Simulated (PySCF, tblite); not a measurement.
**C₆H₁₀GeS: geometry, infrared bands and NMR shifts**

What infrared bands and NMR shifts should C₆H₁₀GeS (`C#[C][Ge]1([S]C)[CH2]C[CH2]1`) show?

Programs: tblite 0.8.0 and PySCF 2.14.0, with density-fitted response routines of our own. Each step states its level of theory. These are calculated values for one molecule in the gas phase, unless marked as measured. Atoms count from 0, in the outputs and in this text.

### Step 1. The molecule as given

18 atoms, charge 0, multiplicity 1; geometry from: force field or distance geometry start.

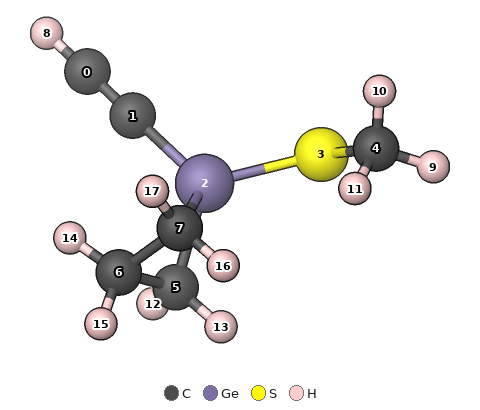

The starting geometry (carbon dark grey, germanium purple, sulfur yellow, hydrogen pink), atoms numbered; sticks join atoms by distance.

### Step 2. Optimising the geometry with GFN2-xTB

The job: settings as JSON, then the geometry in Å.

```
{"job": {"kind": "relax", "xc": "GFN2-xTB", "basis": "xTB"}, "charge": 0, "multiplicity": 1}
C     -1.348600     3.286700    -0.299900
C     -0.827500     2.216600    -0.458400
Ge     0.016200     0.531300    -0.659200
S      2.132300     0.573900    -1.174800
C      3.177600    -0.340600     0.011400
C     -1.099100    -0.813100    -1.485800
C     -1.902600    -0.849500    -0.203500
C     -0.568200    -0.840300     0.567800
H     -1.828100     4.225000    -0.158300
H      4.017000    -0.756400    -0.583000
H      3.598600     0.320000     0.763600
H      2.628200    -1.215300     0.459600
H     -1.634800    -0.478200    -2.379900
H     -0.551800    -1.783100    -1.668700
H     -2.535600     0.038300    -0.002400
H     -2.477600    -1.793800    -0.064100
H     -0.039600    -1.799500     0.459400
H     -0.765100    -0.515700     1.599800
```

Run with:

```console
> OMP_NUM_THREADS=1 python probes_run.py task.json out
```

The driver reads the jobs from task.json and runs them one after another.

Output:

```text
step      E/eV     max force
  0    -625.31527    3.405
  1    -625.66970    1.556
  2    -625.87425    2.476
  3    -625.95223    4.762
  4    -626.11779    0.566
  5    -626.15507    0.565
  6    -626.19046    0.605
  7    -626.21908    0.441
  8    -626.24372    0.367
  9    -626.26141    0.321
 10    -626.27490    0.328
 11    -626.28825    0.332
 12    -626.30173    0.343
 13    -626.31325    0.385
 14    -626.32261    0.291
 15    -626.32983    0.211
 16    -626.33580    0.201
 17    -626.34205    0.204
 18    -626.34874    0.239
 19    -626.35516    0.210
 20    -626.36052    0.163
 21    -626.36487    0.174
 22    -626.36878    0.146
 23    -626.37176    0.145
 24    -626.37349    0.116
 25    -626.37462    0.068
 26    -626.37579    0.081
 27    -626.37727    0.122
 28    -626.37893    0.146
 29    -626.38044    0.097
 30    -626.38158    0.073
 31    -626.38260    0.088
 32    -626.38378    0.153
 33    -626.38508    0.168
 34    -626.38632    0.123
 35    -626.38741    0.081
 36    -626.38849    0.085
 37    -626.38975    0.131
 38    -626.39128    0.141
 39    -626.39287    0.116
 40    -626.39410    0.095
 41    -626.39495    0.079
 42    -626.39577    0.087
 43    -626.39676    0.092
 44    -626.39793    0.102
 45    -626.39899    0.078
 46    -626.39973    0.060
 47    -626.40031    0.055
 48    -626.40100    0.095
 49    -626.40189    0.111
 50    -626.40275    0.085
 51    -626.40330    0.063
 52    -626.40382    0.056
 53    -626.40451    0.096
 54    -626.40576    0.153
 55    -626.40743    0.178
 56    -626.40900    0.132
 57    -626.40988    0.060
 58    -626.41044    0.061
 59    -626.41094    0.072
 60    -626.41149    0.072
 61    -626.41199    0.054
 62    -626.41242    0.046
 63    -626.41281    0.058
 64    -626.41314    0.055
 65    -626.41334    0.039
 66    -626.41346    0.037
 67    -626.41360    0.034
 68    -626.41380    0.049
 69    -626.41402    0.046
 70    -626.41424    0.041
 71    -626.41446    0.049
 72    -626.41474    0.059
 73    -626.41511    0.065
 74    -626.41553    0.065
 75    -626.41598    0.063
 76    -626.41651    0.069
 77    -626.41734    0.136
 78    -626.41846    0.173
 79    -626.42016    0.168
 80    -626.42150    0.117
 81    -626.42243    0.080
 82    -626.42321    0.093
 83    -626.42399    0.090
 84    -626.42504    0.061
 85    -626.42569    0.066
 86    -626.42642    0.064
 87    -626.42659    0.106
 88    -626.42730    0.049
 89    -626.42772    0.058
 90    -626.42859    0.057
 91    -626.42894    0.057
 92    -626.42990    0.078
 93    -626.43090    0.097
 94    -626.43208    0.147
 95    -626.43295    0.136
 96    -626.43457    0.071
 97    -626.43570    0.053
 98    -626.43684    0.061
 99    -626.43840    0.072
100    -626.43955    0.108
101    -626.44050    0.153
102    -626.44189    0.086
103    -626.44316    0.079
104    -626.44455    0.118
105    -626.44599    0.088
106    -626.44731    0.129
107    -626.44823    0.098
108    -626.44901    0.074
109    -626.44950    0.106
110    -626.44994    0.112
111    -626.45030    0.049
112    -626.45091    0.108
113    -626.45155    0.121
114    -626.45199    0.081
115    -626.45228    0.034
116    -626.45255    0.053
117    -626.45289    0.082
118    -626.45323    0.060
119    -626.45353    0.045
120    -626.45382    0.046
121    -626.45421    0.067
122    -626.45483    0.077
123    -626.45562    0.071
124    -626.45685    0.080
125    -626.45857    0.096
126    -626.46060    0.105
127    -626.46193    0.121
128    -626.45922    0.217
129    -626.46372    0.086
130    -626.46417    0.064
131    -626.46480    0.060
132    -626.46521    0.053
133    -626.46546    0.038
134    -626.46571    0.026
135    -626.46591    0.028
136    -626.46608    0.028
137    -626.46621    0.033
138    -626.46635    0.024
139    -626.46655    0.027
140    -626.46677    0.034
141    -626.46699    0.033
142    -626.46720    0.038
143    -626.46743    0.035
144    -626.46781    0.066
145    -626.46838    0.076
146    -626.46908    0.117
147    -626.46966    0.076
148    -626.47036    0.061
149    -626.47110    0.064
150    -626.47209    0.082
151    -626.47299    0.093
152    -626.47378    0.077
153    -626.47454    0.063
154    -626.47508    0.069
155    -626.47543    0.074
156    -626.47582    0.036
157    -626.47604    0.028
158    -626.47615    0.027
159    -626.47629    0.022
160    -626.47637    0.018
161    -626.47643    0.015
162    -626.47646    0.009
```

Relaxation path: (not every step is listed)

| step | energy from step 0 (eV) | largest force (eV/Å) |
| --- | --- | --- |
| 0 | 0.0000 | 3.4049 |
| 1 | -0.3544 | 1.5564 |
| 2 | -0.5590 | 2.4761 |
| 3 | -0.6370 | 4.7625 |
| 4 | -0.8025 | 0.5660 |
| 5 | -0.8398 | 0.5646 |
| 6 | -0.8752 | 0.6047 |
| 7 | -0.9038 | 0.4412 |
| 8 | -0.9284 | 0.3672 |
| 22 | -1.0535 | 0.1460 |
| 36 | -1.0732 | 0.0849 |
| 50 | -1.0875 | 0.0846 |
| 64 | -1.0979 | 0.0550 |
| 78 | -1.1032 | 0.1727 |
| 92 | -1.1146 | 0.0777 |
| 106 | -1.1320 | 0.1294 |
| 120 | -1.1385 | 0.0457 |
| 134 | -1.1504 | 0.0260 |
| 148 | -1.1551 | 0.0605 |
| 157 | -1.1608 | 0.0279 |
| 158 | -1.1609 | 0.0272 |
| 159 | -1.1610 | 0.0221 |
| 160 | -1.1611 | 0.0182 |
| 161 | -1.1612 | 0.0149 |
| 162 | -1.1612 | 0.0089 |

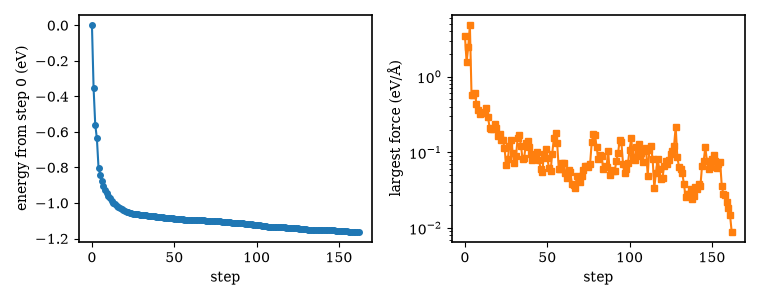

Energy and force, step by step.

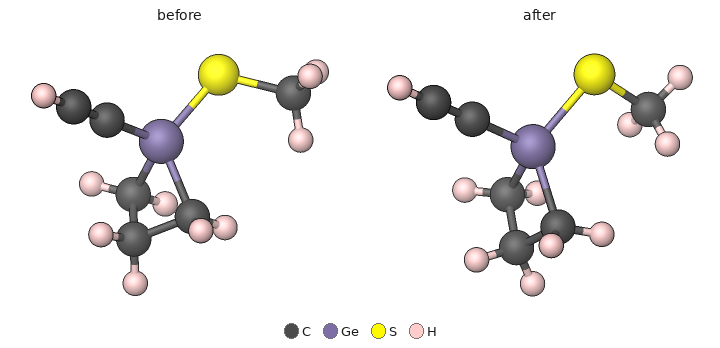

The geometry before (left) and after (right).

Close pairs (by a distance rule), those that changed most:

| bond | before (Å) | after (Å) | change (Å) |
| --- | --- | --- | --- |
| Ge2–C7 | 1.931 | 2.022 | +0.091 |
| Ge2–C5 | 1.933 | 2.021 | +0.089 |
| Ge2–S3 | 2.178 | 2.247 | +0.069 |
| C4–H11 | 1.126 | 1.086 | -0.040 |
| C5–H13 | 1.129 | 1.089 | -0.039 |
| C4–H9 | 1.109 | 1.085 | -0.025 |
| C6–H15 | 1.114 | 1.091 | -0.024 |
| C1–Ge2 | 1.895 | 1.918 | +0.022 |

The final coordinates are the input of the step that follows.

### Step 3. Harmonic vibrations with GFN2-xTB

The job: settings as JSON, then the geometry in Å.

```
{"job": {"kind": "ir", "xc": "GFN2-xTB", "basis": "xTB"}, "charge": 0, "multiplicity": 1}
C     -1.297811     3.506054    -0.520900
C     -0.753416     2.435685    -0.451200
Ge     0.086520     0.714144    -0.360098
S      2.296478     1.082597    -0.532357
C      2.889235    -0.637938    -0.379879
C     -0.874624    -0.727447    -1.400754
C     -1.615894    -1.115520    -0.113012
C     -0.711754    -0.556318     0.995452
H     -1.770408     4.445553    -0.581286
H      3.966541    -0.596540    -0.498772
H      2.642528    -1.030774     0.601720
H      2.456902    -1.253135    -1.162927
H     -1.520494    -0.463227    -2.233164
H     -0.202143    -1.518914    -1.728904
H     -2.582836    -0.613624    -0.082054
H     -1.787106    -2.189143    -0.025473
H      0.011398    -1.298492     1.332662
H     -1.241875    -0.176643     1.864529
```

Output:

```text
mode    cm-1     km/mol
  1      30.0      3.81
  2      65.5      0.23
  3      73.4      1.49
  4      85.1      0.18
  5     105.5      0.01
  6     119.1      6.69
  7     162.1      0.20
  8     192.9      2.57
  9     255.3     18.79
 10     259.1     10.18
 11     326.1      5.53
 12     413.4    109.03
 13     486.6     34.34
 14     530.6     49.55
 15     615.4     48.19
 16     638.1      5.93
 17     669.4     42.98
 18     669.8     36.68
 19     713.2      4.59
 20     766.1     36.70
 21     871.2     33.15
 22     939.7      0.28
 23     947.0      2.98
 24     960.2      2.44
 25     982.6      0.62
 26    1046.3      0.36
 27    1096.2      3.58
 28    1156.5      3.16
 29    1187.7      6.25
 30    1213.2      0.74
 31    1293.5      0.02
 32    1314.5      1.83
 33    1441.4      3.88
 34    1447.3      0.11
 35    1452.2      3.79
 36    1457.2      7.86
 37    1495.8      0.18
 38    2174.5     14.16
 39    2964.4     27.00
 40    2973.1      8.19
 41    2982.7     84.33
 42    2991.7     35.50
 43    3009.5     50.76
 44    3013.8     36.93
 45    3022.5      5.67
 46    3030.1      9.23
 47    3059.4      2.13
 48    3339.7      0.58
```

Which atoms move in the most intense modes:

| cm⁻¹ | km/mol | atoms |
| --- | --- | --- |
| 413 | 109.0 | Ge2 46 %, S3 17 %, C6 11 % |
| 531 | 49.5 | C7 34 %, C5 34 %, Ge2 15 % |
| 615 | 48.2 | C5 19 %, C7 18 %, H13 14 %, H16 13 % |
| 669 | 43.0 | H8 79 %, C0 15 % |
| 766 | 36.7 | H17 20 %, C7 20 %, C5 19 %, H12 19 % |
| 2983 | 84.3 | H13 44 %, H15 34 %, H16 14 % |
| 3010 | 50.8 | H17 72 %, H12 17 % |
| 3014 | 36.9 | H12 69 %, H17 12 % |

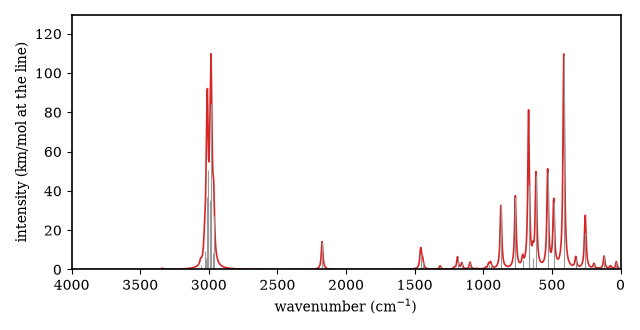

The infrared spectrum from these modes, unscaled. Lines are broadened to a width of 14 cm⁻¹ (Lorentzian).

### Step 4. Shielding tensors: PBE0/pcSseg-1

Settings changed since step 3:

```diff
@@ -1,2 +1,2 @@
-{"job": {"kind": "ir", "xc": "GFN2-xTB", "basis": "xTB"}, "charge": 0, "multiplicity": 1}
+{"job": {"kind": "nmr", "xc": "PBE0", "basis": "pcSseg-1"}, "charge": 0, "multiplicity": 1}
 C     -1.297811     3.506054    -0.520900
```

Level: GIAO PBE0/pcSseg-1 NMR shielding, non-relativistic, gas phase.

Output:

```text
coarse grid: 69536 points
cycle   1  E = -2708.7176397480  dE =  1.062e-01  |g| = 1.011e+00  |ddm| = 4.190e+00
cycle   2  E = -2708.6612840585  dE =  5.636e-02  |g| = 1.127e+00  |ddm| = 1.556e+00
cycle   3  E = -2708.8317314896  dE = -1.704e-01  |g| = 1.147e-01  |ddm| = 9.770e-01
cycle   4  E = -2708.8335636307  dE = -1.832e-03  |g| = 6.567e-02  |ddm| = 1.824e-01
cycle   5  E = -2708.8346258192  dE = -1.062e-03  |g| = 2.262e-02  |ddm| = 6.849e-02
cycle   6  E = -2708.8347457458  dE = -1.199e-04  |g| = 5.446e-03  |ddm| = 1.875e-02
cycle   7  E = -2708.8347526305  dE = -6.885e-06  |g| = 1.867e-03  |ddm| = 6.196e-03
final grid: 145752 points
cycle   8  E = -2708.8347994651  dE =  1.214e-06  |g| = 2.863e-03  |ddm| = 5.033e-03
cycle   9  E = -2708.8347948460  dE =  4.619e-06  |g| = 5.093e-03  |ddm| = 7.335e-03
cycle  10  E = -2708.8348014734  dE = -6.627e-06  |g| = 8.177e-04  |ddm| = 4.560e-03
cycle  11  E = -2708.8348016390  dE = -1.655e-07  |g| = 8.416e-05  |ddm| = 5.970e-04
cycle  12  E = -2708.8348016410  dE = -2.060e-09  |g| = 1.043e-05  |ddm| = 1.134e-04
cycle  13  E = -2708.8348016410  dE = -7.731e-12  |g| = 2.223e-06  |ddm| = 1.055e-05
converged SCF energy = -2708.8348016410

GIAO shielding tensors (ppm)
atom      isotropic    diamagn.    paramagn.     s11        s22        s33       span
  0 C       82.614     260.631    -178.017      0.086      2.283    245.474    245.388
  1 C       97.792     267.236    -169.444     -1.130      0.361    294.145    295.275
  2 Ge    1299.287    2753.704   -1454.417   1134.251   1346.242   1417.367    283.116
  3 S      603.543    1056.266    -452.723    545.179    557.093    708.357    163.178
  4 C      172.906     250.414     -77.508    163.192    166.030    189.496     26.304
  5 C      151.460     252.863    -101.402     96.904    171.692    185.786     88.882
  6 C      164.980     250.112     -85.132    147.057    172.873    175.012     27.955
  7 C      151.263     251.399    -100.136     96.911    171.346    185.533     88.622
  8 H       29.624      33.438      -3.814     24.269     24.477     40.126     15.857
  9 H       29.576      27.507       2.069     23.635     26.424     38.670     15.035
 10 H       29.483      30.615      -1.132     23.680     28.018     36.750     13.070
 11 H       29.519      30.356      -0.836     23.542     28.463     36.553     13.011
 12 H       29.582      30.166      -0.585     24.770     26.588     37.388     12.618
 13 H       29.111      31.448      -2.337     25.235     28.225     33.874      8.639
 14 H       29.552      30.683      -1.131     26.435     26.794     35.428      8.993
 15 H       29.757      29.590       0.167     25.070     26.580     37.621     12.552
 16 H       29.099      31.745      -2.646     25.105     28.367     33.825      8.720
 17 H       29.563      30.638      -1.075     24.756     26.546     37.386     12.630
```

It took 58 s on 1 thread of Arm Neoverse V1, shared host; peak memory 0.95 GiB.

The references, computed at this level on geometries of the same kind, shield at (ppm): ¹H TMS 31.72, ¹³C TMS 186.9, ³³S CS2 504, ⁷³Ge GeMe4 1331. Their shielding less the atom's gives the shift. The references are single molecules in the gas phase. Atoms listed in one row are averaged.

| atoms | environment | σ (ppm) | δ (ppm) |
| --- | --- | --- | --- |
| C0 | terminal alkyne carbon | 82.6 | 104.3 |
| C1 | alkyne carbon | 97.8 | 89.1 |
| C5, C7 | sp3 CH2 bonded to Ge | 151.4 | 35.6 |
| C6 | sp3 CH2 in a ring | 165.0 | 21.9 |
| C4 | methyl carbon bonded to S | 172.9 | 14.0 |
| H13, H16 | hydrogen on an sp3 CH2 bonded to Ge | 29.11 | 2.61 |
| H9, H10, H11 | hydrogen on a methyl carbon bonded to S | 29.53 | 2.19 |
| H14 | hydrogen on an sp3 CH2 in a ring | 29.55 | 2.16 |
| H12, H17 | hydrogen on an sp3 CH2 bonded to Ge | 29.57 | 2.14 |
| H8 | hydrogen on a terminal alkyne carbon | 29.62 | 2.09 |
| H15 | hydrogen on an sp3 CH2 in a ring | 29.76 | 1.96 |
| Ge2 | germanium bonded to 3 C, S, in a 4-membered ring | 1299 | 32 |
| S3 | sulfur bonded to C, Ge | 604 | -100 |

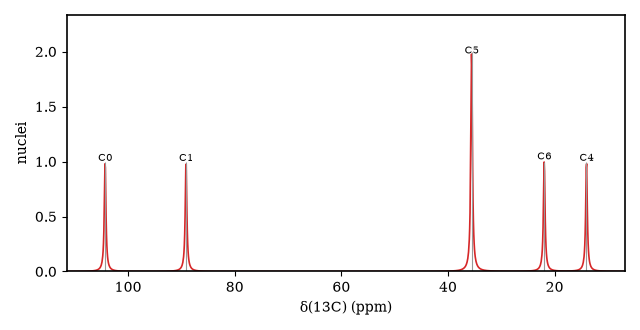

¹³C lines at the computed shifts, without couplings. Lines are broadened to a width of 0.36 ppm (Lorentzian).

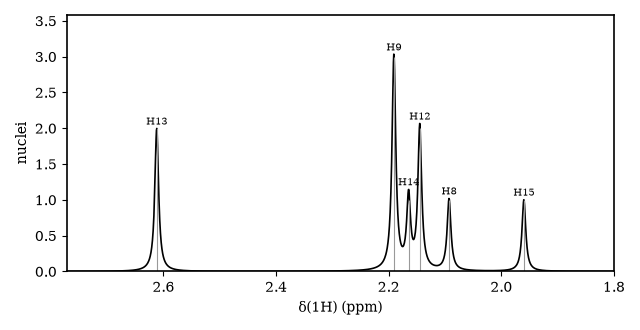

¹H lines at the computed shifts, without couplings. Lines are broadened to a width of 0.01 ppm (Lorentzian).

The run also stored atomic charges by several schemes (e):

| atoms | Mulliken | IAO | Hirshfeld | ESP fit |
| --- | --- | --- | --- | --- |
| C0 | -0.32 | -0.19 | -0.09 | -0.40 |
| C1 | -0.17 | -0.29 | -0.16 | 0.01 |
| Ge2 | 0.87 | 0.81 | 0.39 | 0.29 |
| S3 | -0.23 | -0.13 | -0.10 | -0.23 |
| C4 | -0.40 | -0.50 | -0.12 | -0.36 |
| C5, C7 | -0.45 | -0.50 | -0.15 | -0.29 |
| C6 | -0.20 | -0.25 | -0.08 | 0.05 |

ESP fit charges:

C0 -0.40; C1 0.01; Ge2 0.29; S3 -0.23; C4 -0.36; C5 -0.30; C6 0.05; C7 -0.28; H8 0.31; H9 0.19; H10 0.14; H11 0.14; H12 0.08; H13 0.12; H14 0.05; H15 0.01; H16 0.11; H17 0.08

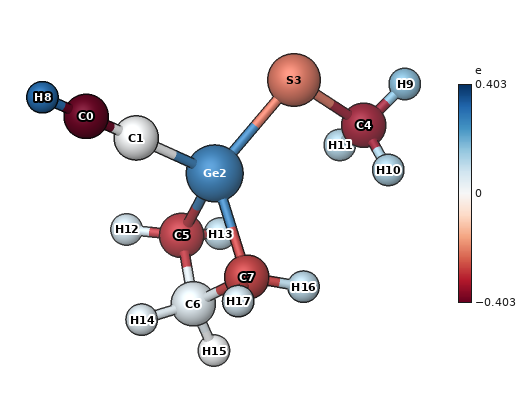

ESP fit charges, as colours on the atoms.

Mayer bond orders: C0–C1 2.69, C1–Ge2 0.78, Ge2–S3 1.01, S3–C4 0.99, Ge2–C5 0.94, C5–C6 0.99, C6–C7 0.99, C7–Ge2 0.94.

Ring of atoms Ge2, C5, C6, C7: NICS(0) -2.1, NICS(1) -1.7, NICS(1)zz 3.1 ppm (means of both faces).

The fields below are evaluated on a grid from the run's orbitals.

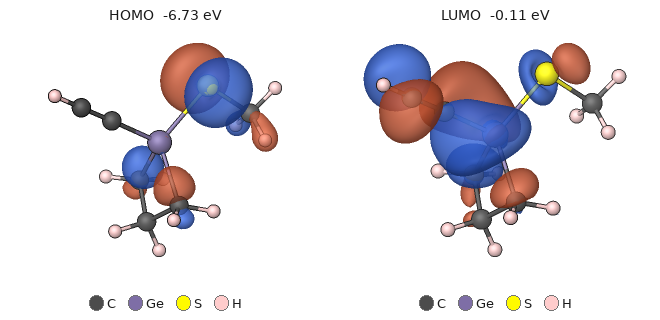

PBE0/pcSseg-1 orbitals near the gap, drawn at the value that encloses 70 % of each; the two colours are the two signs.

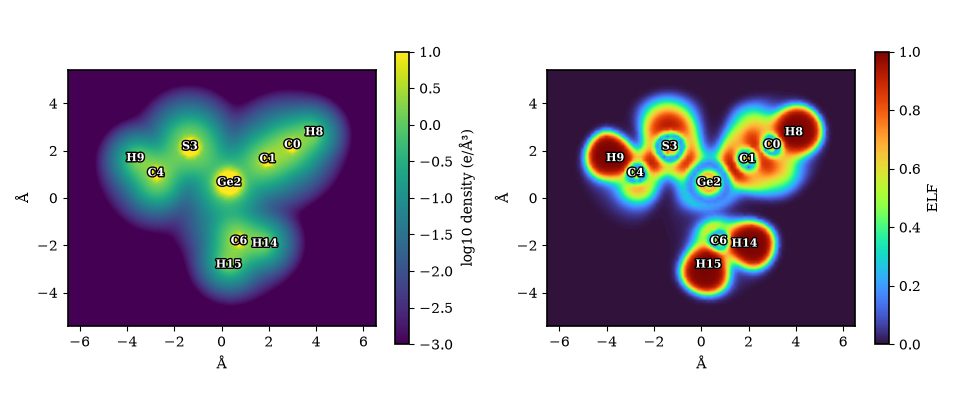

Density (left) and ELF (right) in a plane through or near 10 of the atoms.

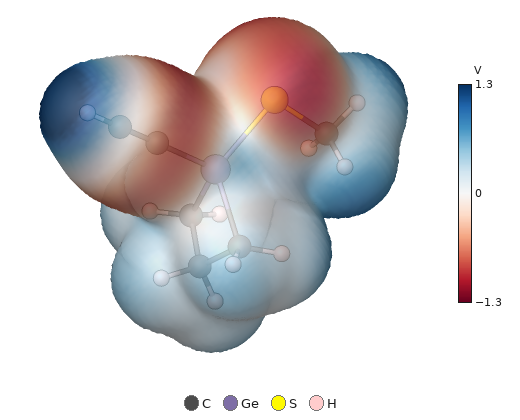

The potential that a unit positive charge feels on the 0.002 e/bohr³ surface, from -1.04 V near S3 to 1.30 V near H8.

### Step 5. Results

| quantity | value |
| --- | --- |
| strongest single infrared mode (GFN2-xTB) | 413 cm⁻¹, 109 km/mol |
| zero-point energy (GFN2-xTB) | 85.8 kcal/mol |
| ¹³C shifts against TMS (PBE0/pcSseg-1, means over atoms taken as alike) | 104.3, 89.1, 35.6, 21.9, 14.0 ppm |
| ¹H shifts against TMS (PBE0/pcSseg-1, means over atoms taken as alike) | 2.61, 2.19, 2.16, 2.14, 2.09, 1.96 ppm |
| ⁷³Ge shifts against GeMe4 (PBE0/pcSseg-1) | 32 ppm |
| ³³S shifts against CS2 (PBE0/pcSseg-1) | -100 ppm |
| surface potential, least and greatest | -1.04 V and 1.30 V |

The optimisation took 162 steps and gained 1.161 eV; among the close pairs (by a distance rule), Ge2–C7 changed most, from 1.931 to 2.022 Å. All 48 modes are real, so the xTB geometry is a minimum. The strongest single mode, at 413 cm⁻¹, is carried by Ge2, S3, C6. Unscaled tight-binding wavenumbers are off by several per cent, some by more. Its intensities can rank the bands wrongly. Spin-orbit coupling is left out, which matters for shieldings and couplings at and beside the heavy atoms.
